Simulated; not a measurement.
A series of calculations on SiH$_{5}$O$_{3}$F

**1. Relaxation**

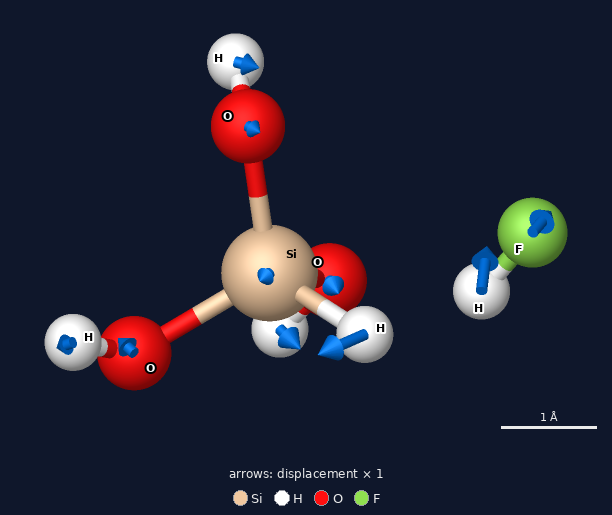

A relaxation of SiH₅O₃F. The starting structure is drawn; blue arrows show the displacements, at their true length. The two geometries are superimposed by the best rigid fit.

Style: ball-and-stick. Shown at a tilt.

The run was meant to prepare an end point of a later path (reaction) calculation, from a guessed geometry; whether the relaxed structure still is that end point isn't judged here.

Level of theory: RKS r2SCAN-D4/def2-SVP.

Input
```yaml
crystal:
  periodic: [false, false, false]
  atoms:
    - { symbol: Si, position_ang: [-0.255071, -0.165612, 0.201462] }
    - { symbol: H, position_ang: [-0.121618, 0.085645, 1.636319] }
    - { symbol: O, position_ang: [1.28578, 0.031731, -0.408931] }
    - { symbol: H, position_ang: [1.666936, -0.7595, -0.811152] }
    - { symbol: O, position_ang: [-1.334676, 0.902651, -0.433094] }
    - { symbol: H, position_ang: [-1.140084, 1.259776, -1.307329] }
    - { symbol: O, position_ang: [-0.629864, -1.738713, -0.170604] }
    - { symbol: H, position_ang: [-1.556556, -2.000452, -0.12159] }
    - { symbol: F, position_ang: [1.125538, 1.949139, 1.412779] }
    - { symbol: H, position_ang: [1.396014, 1.093035, 1.177939] }
basis:
  gaussian: { orbitals: def2-SVP }
hamiltonian:
  xc: r2scan
  dispersion: d4
relax:
  f_tol: 0.03
  max_steps: 50
```

Launched with:
```bash
dft run input.yaml --threads 4 --pin off --max-ram 5120MiB --backend cpu --events-out ev --progress --plain --runs-dir out
```

### Atoms of which element are displaced furthest, and by how much?

Hydrogen: up to 0.69 Å, against 0.50 Å for fluorine.

### Describe the change and its energy.

The energy falls by 0.345 eV in 10 geometry steps. The largest force component goes from 0.54 to 0.019 eV/Å. H10 moves most after the best rigid fit: 0.69 Å. By element the largest moves are H 0.69 Å, F 0.50 Å, O 0.29 Å, Si 0.20 Å. Among the contacts that change: F9–H10 0.928 → 0.942 Å, Si1–H2 1.463 → 1.475 Å, Si1–O3 1.669 → 1.678 Å, Si1–O5 1.646 → 1.642 Å. Among the angles between lasting bonds that change: H2–Si1–O3 104.7° → 113.4°, O3–Si1–O5 112.8° → 109.2°, H2–Si1–O5 109.1° → 106.2°. Among other motions, groups turn about Si1–O7 by about 25°.

**2. Relaxation**

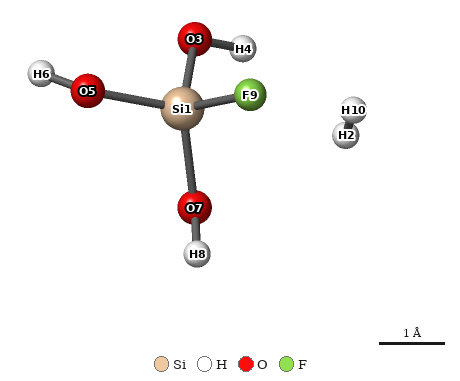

Starting structure of SiH₅O₃F. The picture is a ball-and-stick view, seen at a tilt.

The run was meant to prepare an end point of a later path (reaction) calculation, from a guessed geometry; whether the relaxed structure still is that end point isn't judged here.

Level of theory: RKS r2SCAN-D4/def2-SVP.

The input:
```yaml
crystal:
  periodic: [false, false, false]
  atoms:
    - { symbol: Si, position_ang: [-0.181457, 0.37722, -0.199169] }
    - { symbol: H, position_ang: [1.095105, -0.703969, 1.88199] }
    - { symbol: O, position_ang: [1.25001, -0.094914, -0.837284] }
    - { symbol: H, position_ang: [1.766003, -0.735007, -0.335351] }
    - { symbol: O, position_ang: [-0.999192, 1.222693, -1.340347] }
    - { symbol: H, position_ang: [-0.899544, 0.93298, -2.253359] }
    - { symbol: O, position_ang: [-0.979077, -0.9535, 0.353503] }
    - { symbol: H, position_ang: [-1.779465, -0.796867, 0.867913] }
    - { symbol: F, position_ang: [-0.024624, 1.418006, 1.011958] }
    - { symbol: H, position_ang: [1.18864, -0.008942, 2.025948] }
basis:
  gaussian: { orbitals: def2-SVP }
hamiltonian:
  xc: r2scan
  dispersion: d4
relax:
  f_tol: 0.03
  max_steps: 50
```

Run as
```bash
dft run input.yaml --threads 4 --pin off --max-ram 5120MiB --backend cpu --events-out ev --progress --plain --runs-dir out
```

What does the optimiser find from here?

After 25 accepted moves (30 points after the start) the energy has fallen by 18.9 kJ/mol. Largest force component: 1.8 eV/Å at the start, 0.016 eV/Å at the end. The line search rejected the trial steps at points 4, 8, 11, 12, 26 of the run, counted from 0. The forces were under the threshold at step 27 (counted from 0), but the run went on from there. The atom that moves furthest after the best rigid fit is H2 (1.59 Å). Largest moves by element: H 1.59 Å, O 0.66 Å, F 0.61 Å, Si 0.30 Å. Among the contacts that change: H2–H10 0.716 → 0.759 Å, Si1–F9 1.605 → 1.615 Å.

History of the run:

```tsv
step	E − E(0), kJ/mol	largest force component, eV/Å	note
0	0.00	1.7555	
1	-12.22	0.3130	
2	-15.81	0.1393	
3	-16.86	0.2035	
4	-15.08	0.8799	rejected
5	-17.13	0.0334	
6	-17.18	0.0558	
7	-17.24	0.0453	
8	-17.23	0.2945	rejected
9	-17.27	0.0888	
10	-17.33	0.0493	
11	-17.21	0.4772	rejected
12	-17.29	0.1437	rejected
13	-17.41	0.0410	
14	-17.50	0.1889	
15	-17.63	0.2554	
16	-17.81	0.2111	
17	-17.99	0.2066	
18	-18.12	0.1998	
19	-18.25	0.1439	
21	-18.53	0.1117	
22	-18.61	0.0771	
23	-18.73	0.0600	
24	-18.78	0.0882	
25	-18.81	0.0419	
26	-18.80	0.0474	rejected
27	-18.83	0.0146	
28	-18.85	0.0075	
29	-18.86	0.0564	
30	-18.87	0.0162
```

The structure at the end:

```xyz
10

Si   -0.4452    0.2507   -0.2437
H     2.4043   -0.0505    2.4935
O     1.0437   -0.3043   -0.6418
H     1.3164   -1.1384   -0.2421
O    -0.9004    1.3915   -1.3270
H    -0.6666    1.2248   -2.2470
O    -1.4408   -1.0531   -0.1111
H    -2.3028   -0.9070    0.2960
F    -0.4498    1.0183    1.1776
H     1.8776    0.2255    2.0214
```

After the run, drawn alike:

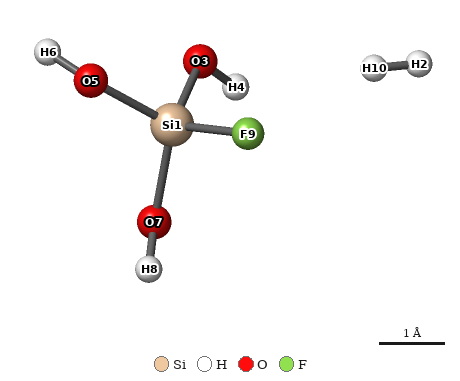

**3. Path**

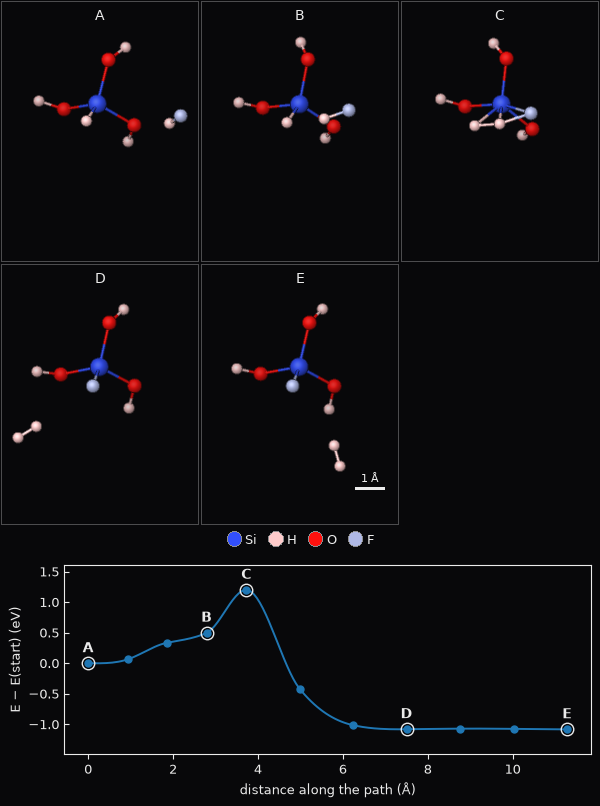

A search for the minimum-energy path of SiH5O3F by the nudged elastic band. Images are numbered from 0 (start) to 10 (end). Frames A to E are images 0, 3, 4, 7, 10. Style: ball-and-stick. Shown at a tilt.

Computed with RKS r2SCAN-D4/def2-SVP. Settings: 9 movable images; climbing image; force threshold 0.05 eV/Å; iteration limit 60; starting path through a guess of the saddle point.

What happens along the path, and what is the barrier?

Answer. The energy climbs by 1.20 eV to image 4 and then falls by 2.28 eV, so the end point sits at −1.08 eV. Breaking: F–H (0.94 → 2.60 Å), H–Si (1.47 → 3.96 Å). Forming: H–H (3.08 → 0.76 Å), F–Si (3.21 → 1.62 Å). The band converged in 26 iterations, with a climbing image at the top. At the top, the vibrational analysis gives one imaginary mode (865i cm⁻¹), as a transition state must have.

Wall-clock times: r2SCAN-D4/def2-SVP relaxation (2 runs, 10 atoms), 18 to 47 s each; r2SCAN-D4/def2-SVP vibrational analysis, 53 s; r2SCAN-D4/def2-SVP path search (10 atoms), 5.4 min. They ran on 4 threads of Intel Xeon Platinum 8259CL (Skylake/Cascade Lake). This isn't a like-for-like benchmark. The hosts were shared, so the times are rough. The program was a development build.
